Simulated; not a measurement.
## Stretching the linear Fe chain

Aim: how do moment and conductance of the linear Fe chain follow its length?

Program: an electronic-structure code. Level of theory: DFT PBEsol, plane waves, PAW; relaxation of a chain's period, in the first sound run; inputs show where later runs differ. Results are calculated unless marked as measured.

### Step 1. The structure

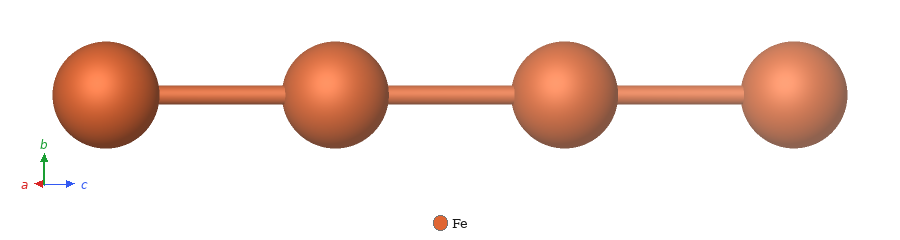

The cell as given, from the side, with the c axis across the page (iron orange). 1×1×3 cells are drawn. Some periodic images of atoms are drawn too.

The cell holds 1 atom: 1 Fe. Cell: a = 7.500 Å, b = 7.500 Å, c = 2.455 Å, α = 90.0°, β = 90.0°, γ = 90.0°. Vacuum lies along a and b. The structure's axis is c.

### Step 2. The relaxed wire

Band widths follow the bond lengths, so the chain is relaxed first. The atoms and the third cell vector are free; the box across stays fixed as vacuum. Moments are seeded so that a magnetic state can form if it lies lower. A Fermi-Dirac smearing is set since the result may be a metal. The pressure printed is a third of the stress's trace over the whole box, vacuum included; only the stress along the axis is relaxed.

Contents of input.yaml:

```yaml
crystal:
  lattice:
    - [7.5, 0.0, 0.0]
    - [0.0, 7.5, 0.0]
    - [0.0, 0.0, 2.4552]
  atoms:
    - { symbol: Fe, position: [0.5, 0.5, 0.0], spin: 3.0 }
magnetization:
  spin_polarized: true
kpoints:
  mp_grid: { grid: [1, 1, 33] }
scf:
  occupations: { method: fermi_dirac, width: 0.05 }
hamiltonian:
  xc: pbesol
relax:
  cell: { fix: [a, b, alpha, beta, gamma] }
  max_steps: 60
```

Run with:

```
dft run input.yaml --threads 4 --pin off --max-ram 8192MiB --backend cpu --events-out ev --progress --plain --runs-dir out
```

Numbers of over 12 decimals in the logs are rounded to 6 here.

The program printed:

```text
Engine: dft, aarch64-unknown-linux-gnu
Pseudopotentials: kind: paw
Pseudopotential: Fe, paw, valence charge 16, recommended cutoff 420 eV (normal), Fe.paw
Functional definition: PBEsol
  exchange = pbesol_x
  correlation = pbesol_c
Crystal: 1 atoms, lattice volume = 138.105 Å³
Basis set: ecut = 420 eV, 2681 PW (Γ), exchange–correlation on 108×108×36 points (8 copies of the dense FFT grid, shifted against one another)
Bands: 14, of which v1, the nominal top of the filled ones, is band 8 counted from 1 (7 counted from 0)
Symmetry: 16 space group operations
Space group: P4/mmm (ITA 123), of the structure as read, at distance tolerance 5.2e-5 Å
Magnetic group: BNS 123.339 (UNI 999), of the structure as read, at distance tolerance 5.2e-5 Å
k-points: 17 of 33
Non-local potential: Fe, projectors of the file, l = 0: 3, l = 1: 2, l = 2: 3, l = 3: 1
PAW form: soft (Blöchl's): semilocal exchange-correlation on the pseudo side does not see the compensation charge
PAW frozen core: Fe, regenerated for the run's functional, and the local potential with it (the file was generated under x = pbe(κ = 0.804, μ = 0.219515), c = pbe(β = 0.066725))
PAW one-centre angular grid: Fe, 590 points (default); XC on 64 Gauss nodes
Initial density: superposition of atomic densities (neutral atoms: chi_scale 0, normalization atom)
Starting moments: Σ|m| = 3 μB on 1 of 1 site
Initial wavefunctions: pseudopotential atomic-orbital guess
Functional: x = pbesol(κ = 0.804, μ = 0.123457), c = pbesol(β = 0.046)
SCF iter   1: F=—  HF=-4444.328468 eV  |F-HF|=—  |Δ(HF+E_count)|=         —  Δρ=2.69e-2 (↑2.69e-2 ↓1.82e-2)  dr2=1.14e0  dr2_m=4.61e-1  M=3.473 μB ∫|m|=3.478 μB  β_m=0.30  ethr=3.10e-3  ⟨swp⟩=5.4  Hψ=2723  notcnv=0
Mixer restart at iter 1: flushing history
preconditioner: auto → LDOS  [metal: Δε(μ)=0.013 eV  Ē_g=5.787 eV  σ=0.050 eV  W_gap=0.06  n_scr=20 (ndim 8)  ℏωp=8.9 eV  f_vac=0.670  D(μ)=4.91/eV (n_scr^D=28)]
spin=Collinear: LDOS preconditioning applied to the charge; magnetization (m = ρ↑ − ρ↓) channel mixes plain (no charge-response kernel on spin).
SCF iter   2: F=—  HF=-4444.627892 eV  |F-HF|=—  |Δ(HF+E_count)|=   2.99e-1  Δρ=1.55e-2 (↑1.55e-2 ↓1.44e-2)  dr2=3.79e-1  dr2_m=2.30e-1  M=3.491 μB ∫|m|=3.498 μB  β_m=0.55  ethr=3.10e-3  ⟨swp⟩=2.9  Hψ=1070  notcnv=0  defer=5
SCF iter   3: F=—  HF=-4444.998391 eV  |F-HF|=—  |Δ(HF+E_count)|=   3.70e-1  Δρ=3.10e-3 (↑3.10e-3 ↓2.55e-3)  dr2=1.29e-2  dr2_m=6.03e-3  M=3.422 μB ∫|m|=3.441 μB  β_m=0.57  ethr=2.37e-3  ⟨swp⟩=3.1  Hψ=892  notcnv=0  defer=5
SCF iter   4: F=—  HF=-4445.031806 eV  |F-HF|=—  |Δ(HF+E_count)|=         —  Δρ=2.09e-3 (↑1.04e-3 ↓2.09e-3)  dr2=2.47e-3  dr2_m=1.68e-3  M=3.410 μB ∫|m|=3.432 μB  β_m=0.57  ethr=8.07e-5  ⟨swp⟩=3.0  Hψ=1062  notcnv=0  defer=5
Mixer restart at iter 4: flushing history
SCF iter   5: F=—  HF=-4445.037308 eV  |F-HF|=—  |Δ(HF+E_count)|=   5.50e-3  Δρ=1.79e-3 (↑5.30e-4 ↓1.79e-3)  dr2=9.34e-4  dr2_m=1.20e-3  M=3.401 μB ∫|m|=3.424 μB  β_m=0.60  ethr=1.54e-5  ⟨swp⟩=2.3  Hψ=777  notcnv=0  defer=5
SCF iter   6: F=—  HF=-4445.041341 eV  |F-HF|=—  |Δ(HF+E_count)|=   4.03e-3  Δρ=6.43e-4 (↑3.32e-4 ↓6.43e-4)  dr2=2.86e-4  dr2_m=1.48e-4  M=3.397 μB ∫|m|=3.420 μB  β_m=0.78  ethr=5.84e-6  ⟨swp⟩=2.3  Hψ=915  notcnv=0  defer=5
SCF iter   7: F=—  HF=-4445.041546 eV  |F-HF|=—  |Δ(HF+E_count)|=   2.05e-4  Δρ=4.71e-4 (↑2.55e-4 ↓4.71e-4)  dr2=2.15e-4  dr2_m=7.37e-5  M=3.396 μB ∫|m|=3.418 μB  β_m=0.86  ethr=1.78e-6  ⟨swp⟩=2.0  Hψ=963  notcnv=0  defer=5
SCF iter   8: F=—  HF=-4445.041594 eV  |F-HF|=—  |Δ(HF+E_count)|=   4.85e-5  Δρ=1.49e-4 (↑7.59e-5 ↓1.49e-4)  dr2=7.21e-6  dr2_m=1.18e-5  M=3.396 μB ∫|m|=3.419 μB  β_m=0.86  ethr=1.34e-6  ⟨swp⟩=2.5  Hψ=815  notcnv=0  defer=5
SCF iter   9: F=—  HF=-4445.041614 eV  |F-HF|=—  |Δ(HF+E_count)|=   1.96e-5  Δρ=1.60e-4 (↑2.59e-5 ↓1.60e-4)  dr2=5.25e-6  dr2_m=9.30e-6  M=3.396 μB ∫|m|=3.419 μB  β_m=0.93  ethr=4.51e-8  ⟨swp⟩=2.5  Hψ=803  notcnv=0  defer=5
SCF iter  10: F=—  HF=-4445.041629 eV  |F-HF|=—  |Δ(HF+E_count)|=   1.52e-5  Δρ=9.24e-5 (↑9.62e-6 ↓9.24e-5)  dr2=1.85e-6  dr2_m=2.90e-6  M=3.396 μB ∫|m|=3.419 μB  β_m=0.97  ethr=3.28e-8  ⟨swp⟩=2.6  Hψ=823  notcnv=0  defer=5
SCF iter  11: F=—  HF=-4445.041634 eV  |F-HF|=—  |Δ(HF+E_count)|=   4.61e-6  Δρ=1.49e-5 (↑1.89e-6 ↓1.49e-5)  dr2=4.72e-8  dr2_m=7.62e-8  M=3.396 μB ∫|m|=3.419 μB  β_m=0.88  ethr=1.16e-8  ⟨swp⟩=2.0  Hψ=846  notcnv=0  defer=5
SCF iter  12: F=—  HF=-4445.041634 eV  |F-HF|=—  |Δ(HF+E_count)|=   1.21e-7  Δρ=2.16e-6 (↑2.16e-6 ↓1.91e-6)  dr2=1.33e-8  dr2_m=8.77e-10  M=3.396 μB ∫|m|=3.419 μB  β_m=0.78  ethr=2.95e-10  ⟨swp⟩=2.0  Hψ=723  notcnv=0  defer=5
SCF iter  13: F=-4445.041634 eV  HF=-4445.041634 eV  |F-HF|=1.27e-11  |Δ(HF+E_count)|=   6.87e-9  Δρ=4.98e-7 (↑3.16e-7 ↓4.98e-7)  dr2=5.75e-10  dr2_m=3.30e-11  M=3.396 μB ∫|m|=3.419 μB  ethr=8.34e-11  ⟨swp⟩=2.0  Hψ=1391  notcnv=0
SCF 1 converged in 13 iterations: F = -4445.041634 eV  dr2 = 5.75e-10
  greatest PAW one-centre occupation: 1.004 electrons in one spin orbital (limit 2), on the Fe atom at site 0 (counted from 0), in its partial waves of l = 1
relax step   1: F+E_penalty+E_count = -4445.04163372 eV  Δ(F+E_penalty+E_count) = +0.000e0 eV  max|allowed force component| = 0.000e0 eV/Å  Δτ_max = 0.0000 Å  P = -1.117 GPa  Ω = 138.105 Å³  fix = [a, b, alpha, beta, gamma]  reactions: a -0.172, b -0.172 GPa  (13 SCF iters, dr2 threshold 1.00e-7 eV, accepted)
Crystal: 1 atoms, lattice volume = 133.004 Å³
Basis set: ecut = 420 eV, 2583 PW (Γ), exchange–correlation on 108×108×36 points (8 copies of the dense FFT grid, shifted against one another)
Initial density: handed on by an earlier stage of this run
Starting moments: Σ|m| = 3 μB on 1 of 1 site; this step starts from the density that it was given
Initial wavefunctions: those handed on with the density
iter 1 solved again at ethr=4.82e-5 eV; its pass at ethr=3.10e-3 eV (dr2=7.72e-3 eV) is discarded
SCF iter   1: F=—  HF=-4445.123838 eV  |F-HF|=—  |Δ(HF+E_count)|=         —  Δρ=2.35e-3 (↑1.36e-3 ↓2.35e-3)  dr2=9.29e-3  dr2_m=1.11e-3  M=3.393 μB ∫|m|=3.412 μB  β_m=0.30  ethr=4.82e-5  ⟨swp⟩=2.0  Hψ=3260  notcnv=0
preconditioner: auto → LDOS  [metal: Δε(μ)=0.049 eV  Ē_g=5.939 eV  σ=0.050 eV  W_gap=0.24  n_scr=20 (ndim 8)  ℏωp=9.1 eV  f_vac=0.700  D(μ)=2.40/eV (n_scr^D=12)]
spin=Collinear: LDOS preconditioning applied to the charge; magnetization (m = ρ↑ − ρ↓) channel mixes plain (no charge-response kernel on spin).
[...]
SCF iter   5: F=—  HF=-4445.175235 eV  |F-HF|=—  |Δ(HF+E_count)|=   4.51e-5  Δρ=4.81e-5 (↑2.43e-5 ↓4.81e-5)  dr2=8.40e-7  dr2_m=1.17e-6  M=3.306 μB ∫|m|=3.323 μB  β_m=0.88  ethr=7.53e-7  ⟨swp⟩=2.3  Hψ=846  notcnv=0
SCF iter   6: F=—  HF=-4445.175237 eV  |F-HF|=—  |Δ(HF+E_count)|=   1.71e-6  Δρ=1.90e-5 (↑1.81e-5 ↓1.90e-5)  dr2=3.42e-7  dr2_m=2.68e-7  M=3.306 μB ∫|m|=3.323 μB  β_m=0.94  ethr=5.25e-9  ⟨swp⟩=2.5  Hψ=954  notcnv=0
SCF iter   7: F=—  HF=-4445.175238 eV  |F-HF|=—  |Δ(HF+E_count)|=   4.64e-7  Δρ=7.90e-6 (↑2.17e-6 ↓7.90e-6)  dr2=4.98e-8  dr2_m=1.67e-8  M=3.305 μB ∫|m|=3.322 μB  β_m=0.97  ethr=2.13e-9  ⟨swp⟩=2.7  Hψ=714  notcnv=0
SCF iter   8: F=-4445.175238 eV  HF=-4445.175238 eV  |F-HF|=1.90e-9  |Δ(HF+E_count)|=   9.34e-9  Δρ=1.18e-6 (↑1.18e-6 ↓4.29e-7)  dr2=2.68e-9  dr2_m=5.02e-10  M=3.305 μB ∫|m|=3.322 μB  ethr=3.11e-10  ⟨swp⟩=3.0  Hψ=1860  notcnv=0
SCF 3 converged in 8 iterations: F = -4445.175238 eV  dr2 = 2.68e-9
relax step   3: F+E_penalty+E_count = -4445.17523762 eV  Δ(F+E_penalty+E_count) = -5.293e-2 eV  max|allowed force component| = 0.000e0 eV/Å  Δτ_max = 0.0000 Å  P = -0.255 GPa  Ω = 126.271 Å³  energy of the carried Pulay correction = +6.076e-4 eV  fix = [a, b, alpha, beta, gamma]  reactions: a -0.173, b -0.173 GPa  (8 SCF iters, dr2 threshold 1.00e-7 eV, accepted)
[...]
relax step   4: F+E_penalty+E_count = -4445.17658353 eV  Δ(F+E_penalty+E_count) = -1.346e-3 eV  max|allowed force component| = 0.000e0 eV/Å  Δτ_max = 0.0000 Å  P = -0.035 GPa  Ω = 124.492 Å³  energy of the carried Pulay correction = +7.024e-4 eV  fix = [a, b, alpha, beta, gamma]  reactions: a -0.172, b -0.172 GPa  (7 SCF iters, dr2 threshold 1.00e-7 eV, accepted)
[...]
relax step   5: F+E_penalty+E_count = -4445.17696747 eV  Δ(F+E_penalty+E_count) = -3.839e-4 eV  max|allowed force component| = 0.000e0 eV/Å  Δτ_max = 0.0000 Å  P = -0.115 GPa  Ω = 125.056 Å³  energy of the carried Pulay correction = +6.722e-4 eV  fix = [a, b, alpha, beta, gamma]  reactions: a -0.172, b -0.172 GPa  (6 SCF iters, dr2 threshold 1.00e-7 eV, accepted)
Basis set: ecut = 420 eV, 2463 PW (Γ), exchange–correlation on 108×108×30 points (8 copies of the dense FFT grid, shifted against one another)
Initial wavefunctions: pseudopotential atomic-orbital guess (no wavefunctions were taken with the density)
iter 1 solved again at ethr=1.39e-7 eV; its pass at ethr=3.10e-3 eV (dr2=2.22e-5 eV) is discarded
SCF iter   1: F=—  HF=-4445.176359 eV  |F-HF|=—  |Δ(HF+E_count)|=         —  Δρ=5.06e-5 (↑3.92e-5 ↓5.06e-5)  dr2=5.06e-6  dr2_m=1.19e-7  M=3.284 μB ∫|m|=3.301 μB  β_m=0.65  ethr=1.39e-7  ⟨swp⟩=3.1  Hψ=3961  notcnv=0
preconditioner: auto → LDOS  [metal: Δε(μ)=0.064 eV  Ē_g=6.216 eV  σ=0.050 eV  W_gap=0.30  n_scr=8 (ndim 8)  ℏωp=9.4 eV  f_vac=0.705  D(μ)=1.88/eV (n_scr^D=8)]
spin=Collinear: LDOS preconditioning applied to the charge; magnetization (m = ρ↑ − ρ↓) channel mixes plain (no charge-response kernel on spin).
SCF iter   2: F=—  HF=-4445.176361 eV  |F-HF|=—  |Δ(HF+E_count)|=   2.58e-6  Δρ=4.38e-5 (↑4.38e-5 ↓2.32e-5)  dr2=4.11e-6  dr2_m=1.81e-7  M=3.283 μB ∫|m|=3.301 μB  β_m=0.58  ethr=3.16e-8  ⟨swp⟩=2.5  Hψ=804  notcnv=0
SCF iter   3: F=—  HF=-4445.176361 eV  |F-HF|=—  |Δ(HF+E_count)|=   7.50e-7  Δρ=1.02e-5 (↑1.02e-5 ↓9.83e-6)  dr2=2.04e-7  dr2_m=4.39e-8  M=3.283 μB ∫|m|=3.301 μB  β_m=0.60  ethr=2.57e-8  ⟨swp⟩=2.0  Hψ=594  notcnv=0
SCF iter   4: F=—  HF=-4445.176360 eV  |F-HF|=—  |Δ(HF+E_count)|=   5.53e-7  Δρ=7.80e-6 (↑7.80e-6 ↓3.58e-6)  dr2=1.22e-7  dr2_m=1.31e-8  M=3.283 μB ∫|m|=3.301 μB  β_m=0.69  ethr=1.27e-9  ⟨swp⟩=2.4  Hψ=896  notcnv=0
SCF iter   5: F=—  HF=-4445.176360 eV  |F-HF|=—  |Δ(HF+E_count)|=   1.88e-7  Δρ=2.02e-6 (↑2.02e-6 ↓1.71e-6)  dr2=2.11e-9  dr2_m=2.81e-9  M=3.283 μB ∫|m|=3.301 μB  β_m=0.84  ethr=7.65e-10  ⟨swp⟩=2.0  Hψ=689  notcnv=0
SCF iter   6: F=—  HF=-4445.176360 eV  |F-HF|=—  |Δ(HF+E_count)|=   9.02e-9  Δρ=7.51e-7 (↑7.51e-7 ↓4.77e-7)  dr2=7.60e-10  dr2_m=2.29e-10  M=3.283 μB ∫|m|=3.301 μB  β_m=0.72  ethr=1.32e-11  ⟨swp⟩=2.3  Hψ=738  notcnv=0
SCF iter   7: F=—  HF=-4445.176360 eV  |F-HF|=—  |Δ(HF+E_count)|=   3.60e-9  Δρ=1.52e-7 (↑1.52e-7 ↓9.81e-8)  dr2=3.21e-11  dr2_m=9.53e-12  M=3.283 μB ∫|m|=3.301 μB  β_m=0.86  ethr=4.75e-12  ⟨swp⟩=2.4  Hψ=607  notcnv=0
SCF iter   8: F=—  HF=-4445.176360 eV  |F-HF|=—  |Δ(HF+E_count)|=  2.99e-10  Δρ=2.14e-8 (↑1.21e-8 ↓2.14e-8)  dr2=2.74e-13  dr2_m=1.94e-13  M=3.283 μB ∫|m|=3.301 μB  β_m=0.93  ethr=1.00e-12  ⟨swp⟩=1.9  Hψ=525  notcnv=0
SCF iter   9: F=-4445.176360 eV  HF=-4445.176360 eV  |F-HF|=0.00e0  |Δ(HF+E_count)|=  2.27e-11  Δρ=7.58e-9 (↑6.34e-9 ↓7.58e-9)  dr2=1.29e-13  dr2_m=1.29e-14  M=3.283 μB ∫|m|=3.301 μB  ethr=1.00e-12  ⟨swp⟩=3.8  Hψ=1654  notcnv=0
SCF 6 converged in 9 iterations: F = -4445.176360 eV  dr2 = 1.29e-13
relax step   6: F+E_penalty+E_count = -4445.17636031 eV  Δ(F+E_penalty+E_count) = +6.072e-4 eV  max|allowed force component| = 0.000e0 eV/Å  Δτ_max = 0.0000 Å  P = -0.114 GPa  Ω = 125.056 Å³  fix = [a, b, alpha, beta, gamma]  reactions: a -0.171, b -0.171 GPa  stress off target by 9.07e-4 GPa on what of the cell is left free  SCF on the basis re-selected at this cell (its energy is not comparable with the rows above)  (9 SCF iters)
basis re-selected at this cell: Δ(F+E_penalty+E_count) = +6.072e-4 eV, ΔP = +0.001 GPa vs the last step (what re-selecting the basis moved, of the pressure what is left beyond the Pulay correction that the steps carried, after the strain that the cell walked since its last selection, with what the two solves' SCF thresholds leave and, on support functions, any second-order correction that the steps lacked; it is no measure of the basis error at this ecutwfc). The dense FFT grid was sized anew with the basis: this SCF ran on 54×54×15 points, the steps before it on 54×54×18, so part of this shift can come from that change (see relax.cell in the input reference). [rest of the remark cut]
SCF converged after 9 iterations
Magnetization: 3.2832 μB (9.6416 up, 6.3584 down)
Absolute magnetization: 3.3007 μB (∫|ρ↑−ρ↓|, with the PAW one-centre terms)
Spin contamination: 0.0195 ħ² per cell (⟨S²⟩ above its minimum at these occupations)
Per-site moments (μB) at R_I (Å): [(2.907360, 0.917081)]
Free energy (F): -4445.176360 eV
Harris-Foulkes:  -4445.176360 eV  (|F-HF|=0.00e0)
Internal energy: -4445.159751 eV  (E = F + TS)
E sigma→0 (E₀):  -4445.168055 eV
Entropy (-TS):   -0.016610 eV (-16.610 meV/atom)
Fermi energy:    -1.908611 eV
--- Per-component energies (eV) ---
  E_band       = -538.481648
  E_kinetic    = 346.792655
  E_local      = -5777.844524  (includes V_loc(G=0)·N_el)
  E_nonlocal   = 230.822867
  E_hartree    = 2558.295260
  E_xc         = -111.801032
  E_vxc        = -144.297268  (∫ρ·V_xc dr)
  E_paw        = -1342.542733  (= ΣΔE_a)
  E_vpaw       = -310.546767  (= ΣTr[D̂ρ^β])
  E_aug_tail   = 0.000839  (compensation charges beyond the density's cutoff)
  E_ewald      = -349.062283
  E_core_change = 0.179202  (= ΣΔE_core)
  E_smearing   = -0.016610  (= −TS)
  E_closure    = 0.000000  (closes the sum)
  Σ components = -4445.176360   (vs F -4445.176360, Δ=0.00e0)
--- Forces (eV/Å), atoms counted from 1 ---
  atom   1  Fe     0.00000000     0.00000000     0.00000000
  max |Σ_I F_I| component: 0.00e0 eV/Å
--- Stress (GPa, compression-positive) ---
       -0.170731       0.000000       0.000000
        0.000000      -0.170731       0.000000
        0.000000       0.000000       0.000907
  P = ⅓ Tr σ = -0.1135 GPa (-1.135 kbar)
--- Relaxed structure (5 steps of the walk, 5 accepted, 1 SCFs on fresh bases) ---
  F+E_penalty+E_count = -4445.17636031 eV   max|allowed force component| = 0.000e0 eV/Å   (the final SCF, on the basis selected at the relaxed cell)
  cell:  # Å, volume = 125.0565 Å³
    - [7.5, 0.0, 0.0]
    - [0.0, 7.5, 0.0]
    - [0.0, 0.0, 2.223226]
  atoms:
    - { symbol: Fe, position: [0.5, 0.5, 0.0] }
```

The job ended after 8.4 s (4 threads of Arm Neoverse V2, shared host; peak memory 0.4 GiB; 29 s of CPU time).

The steps of the relaxation:

```csv
step,energy less that of the first step (eV),largest force component (eV/Å),pressure (GPa),volume (Å³)
1,0.0000,0.0000,-1.12,138.10
2,-0.0807,0.0000,-0.78,133.00
3,-0.1336,0.0000,-0.25,126.27
4,-0.1349,0.0000,-0.04,124.49
5,-0.1353,0.0000,-0.11,125.06
6*,-0.1347,0.0000,-0.11,125.06
```

Relaxation steps marked * repeat the geometry before them on a plane-wave basis chosen anew for their cell, so energy and pressure can jump there.

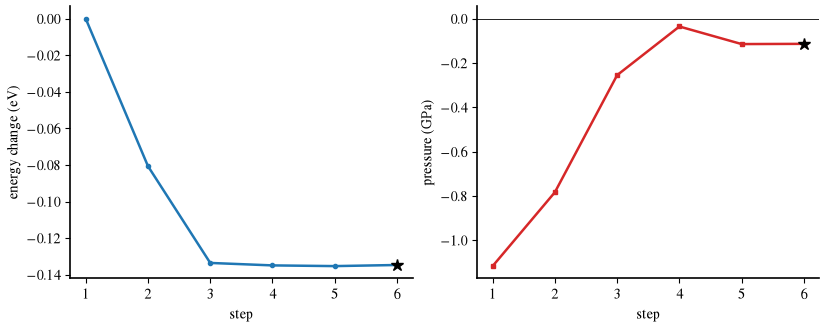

Energy and pressure along the relaxation. Stars mark steps on a basis chosen anew.

```
cell as run  before  after  change
      c (Å)   2.455  2.223  -9.4 %
```

Final coordinates:

```cif
data_structure
_symmetry_space_group_name_H-M 'P 1'
_symmetry_Int_Tables_number 1
_cell_length_a 7.5000
_cell_length_b 7.5000
_cell_length_c 2.2232
_cell_angle_alpha 90.000
_cell_angle_beta 90.000
_cell_angle_gamma 90.000
_cell_volume 125.06
loop_
_atom_site_label
_atom_site_type_symbol
_atom_site_fract_x
_atom_site_fract_y
_atom_site_fract_z
_atom_site_occupancy
Fe1 Fe 0.50000 0.50000 0.00000 1
```

This step gave:

| Quantity | Value |
| --- | --- |
| energy at zero smearing | -4445.1681 eV |
| total moment | 3.283 μB |
| absolute moment | 3.301 μB |
| cell length along the wire | 2.223 Å |

Site moment by atom:

| atom | site moment (μB) |
| --- | --- |
| Fe1 | 2.91 |

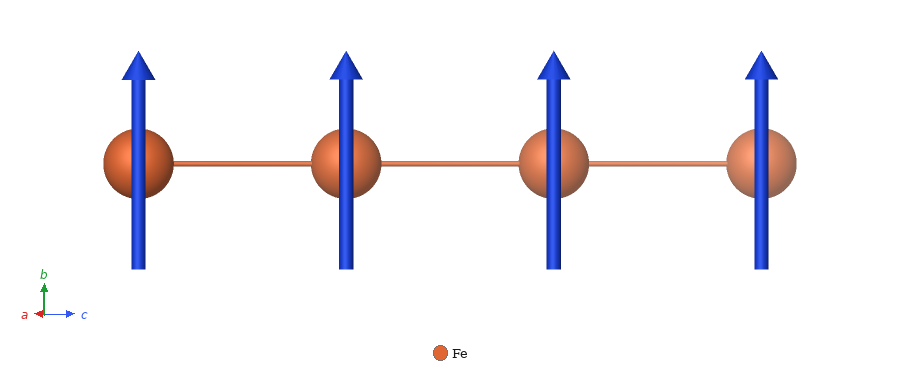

Site moment as arrows, the longest 2.91 μB. Up and down stand for the sign. Arrows give size and sign along the axis of quantisation, drawn up and down the page. 1×1×3 cells are drawn. Some periodic images of atoms are drawn too.

The cell's length comes to 2.223 Å with an absolute moment of 3.30 μB a cell.

(Continued in part 2 of 3.)

[Logs are printed without paths, hosts, clocks, repeated set-up lines and the standing remarks that a program may print on its own settings, such as how far it seeks lower states.]

[Hosts, paths, dates, database ids (printed as entryN), source tags and the programs' standing remarks are cut or masked in the printed files.]
